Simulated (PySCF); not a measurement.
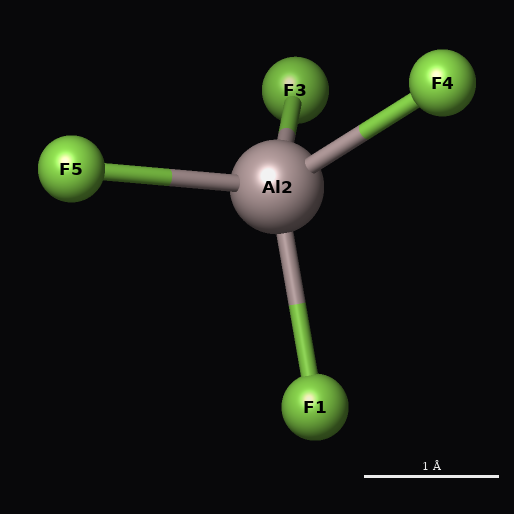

The view is orthographic, and the bar gives the scale. State: charge −1, singlet. Geometry: a frame of a GFN2-xTB molecular-dynamics simulation, not a minimum.

Give an XYZ file in the frame of the picture: x to the right, y up, z towards the viewer, origin at the mean of the atomic positions.

```xyz
5
AlF4
F    0.26  -1.64  -0.08
Al  -0.03   0.00   0.00
F    0.11   0.72  -1.58
F    1.21   0.78   0.86
F   -1.56   0.14   0.81
```

The PBE0/pcSseg-1 NMR shielding run behind this (5 atoms in its input) took 2.9 s on one thread of Arm Neoverse V1, with a peak memory of 0.4 GiB. The host was shared, so the time is rough.
